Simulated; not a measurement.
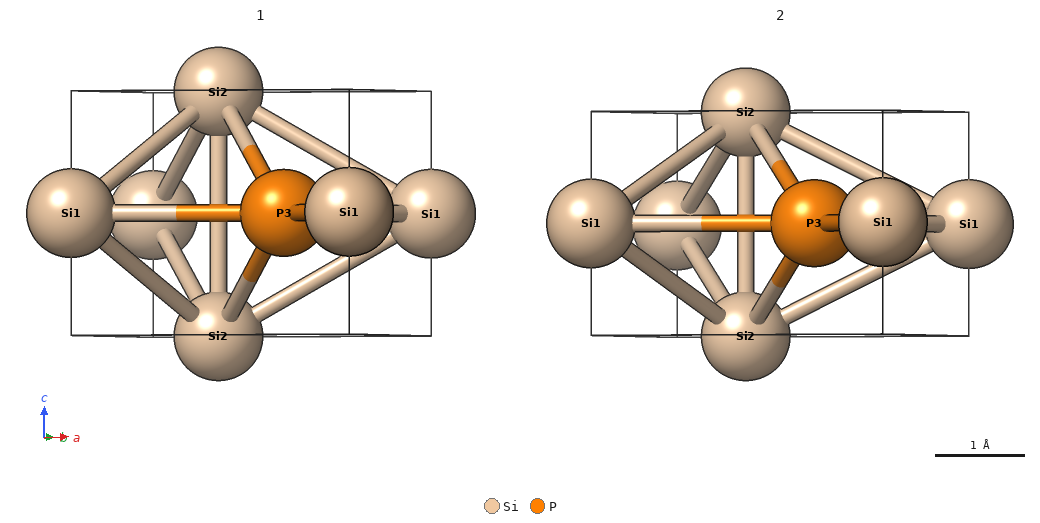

Two geometries of a crystal of Si₂P (a generated structure, set up in P-6m2), drawn at one scale. One is the start of a relaxation, the other its converged end. A ball-and-stick model of the cell of the calculation, seen from a free direction.

Method: DFT PBE, scalar-relativistic, plane waves, PAW. Settings: plane-wave cutoff 420 eV; k-point mesh 12 × 12 × 16; occupations gaussian; smearing width 0.1 eV; no spin polarisation; cell and atoms relaxed; force threshold 0.01 eV/Å; at most 80 steps.

**Which one is relaxed?**

Structure 2 is the relaxed one. Over 8 accepted moves (11 points after the start) the energy falls by 34.3 meV per atom. All forces vanish by symmetry, so only the cell relaxes. The pressure goes from 0.33 to 0.00 GPa. The line search rejected the trial step at point 3 of the run, counted from 0. At 2 points the geometry stayed and the basis and grid were re-selected for the new cell (energy shift of 0.3 meV per atom at most each time). No atom moves by more than 0.005 Å relative to the cell. Cell: a = b 4.261 → 4.472 Å (+4.9 %), c 2.762 → 2.528 Å (−8.5 %). Volume +0.8 %. Among the contacts that change: Si1–Si1 2.762 → 2.528 Å, P3–P3 2.762 → 2.528 Å, Si1–P3 2.460 → 2.582 Å, Si2–P3 2.821 → 2.875 Å. The space group stays P-6m2 (No. 187).

Cost: the PBE cell relaxation behind this (3 atoms in its input) needed 2.8 min on one thread of AMD EPYC 7R43 (Zen 3), with a peak memory of 0.47 GiB. The command was `dft run input.yaml --threads 1 --pin off --max-ram 2560MiB --backend cpu --events-out ev --progress --plain --runs-dir out`. The host was shared, so the time is rough. The program was a development build.
